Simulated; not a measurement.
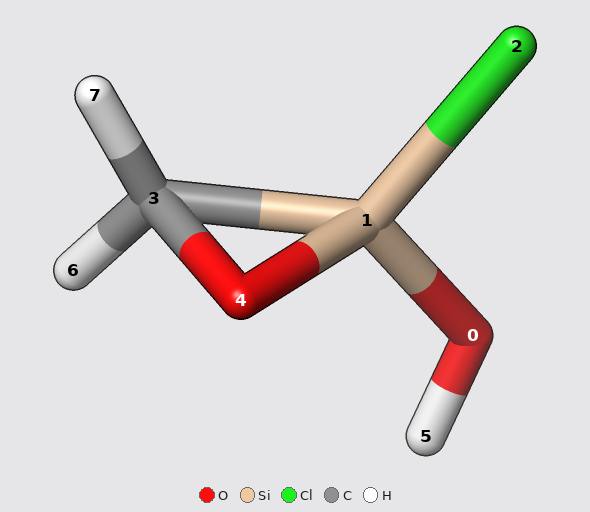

The picture shows the input geometry. Atoms are numbered from 0, in the order of the input.

The calculation was set up as follows.

```yaml
crystal:
  periodic: [false, false, false]
  atoms:
    - {symbol: O, position_ang: [-0.431138, 1.574054, 0.996750]}
    - {symbol: Si, position_ang: [0.382535, 0.303258, 0.407637]}
    - {symbol: Cl, position_ang: [2.005327, 0.086430, 1.584576]}
    - {symbol: C, position_ang: [-0.254040, -1.028010, -0.601899]}
    - {symbol: O, position_ang: [0.540715, 0.117648, -1.204689]}
    - {symbol: H, position_ang: [-1.140297, 1.921814, 0.450748]}
    - {symbol: H, position_ang: [-1.273585, -1.053363, -0.980888]}
    - {symbol: H, position_ang: [0.262683, -1.978930, -0.708136]}
basis:
  gaussian: {orbitals: def2-SVP}
magnetization: {spin_polarized: true, initial_magnetization: 0}
hamiltonian: {xc: {name: r2SCAN}, dispersion: d3bjatm}
md: {timestep: 1 fs, n_steps: 50, ensemble: nvt_langevin, temperature: 300, initial_velocities: maxwell_boltzmann, friction: 0.01, seed: 847}
```

Command:

```sh
dft run in.yaml --threads 2 --pin off --events-out ev --progress --plain --max-ram 4352MiB
```

Result (its end):

```
mean field -25567.42232711 eV, -939.5854402998 hartree, gradient 1.5e-5 eV, S^2 0.000000; 1 other end points of the search recorded, 0 dependent functions left out
the calculation of the forces begins
reference -25567.42233591 eV, -939.5854406233 hartree; 28, 28 occupied and 65, 65 virtual orbitals, 1009 factors
md step    50: t =    50.00 fs  T =   210.6 K  F+E_penalty+E_count = -25567.47036734 eV  E_kin = 0.217826 eV  (34 SCF iters)
Total energy: -25567.47037614 eV, -939.5872060693 hartree
Atom 0 at    -0.350148     1.727100     0.890655 Å, force     0.402175    -0.082180     0.536604 eV/Å
Atom 1 at     0.413665     0.351049     0.415476 Å, force    -0.501913     0.222782    -1.149413 eV/Å
Atom 2 at     2.079737     0.027259     1.491489 Å, force     0.211467    -0.013141     0.468986 eV/Å
Atom 3 at    -0.414137    -0.846878    -0.661384 Å, force    -0.721948     0.300269     0.306724 eV/Å
Atom 4 at     0.613984     0.166974    -1.234740 Å, force    -1.077920    -0.476478     0.207305 eV/Å
Atom 5 at    -0.976519     2.110584     0.268947 Å, force    -0.069262    -0.021429    -0.140072 eV/Å
Atom 6 at    -1.531617    -0.756938    -0.914685 Å, force     1.456201     0.383149    -0.148548 eV/Å
Atom 7 at    -0.097195    -1.878950    -0.791561 Å, force     0.301199    -0.312972    -0.081586 eV/Å
Dipole moment:    -0.448648    -0.028339     0.085044 e Å
```

Self-consistency was reached.

Cost: the calculation behind this (8 atoms in its input) needed 3.8 min of wall time on 2 threads of Arm Neoverse V2. The host was shared, so the time is rough. The program was a development build.
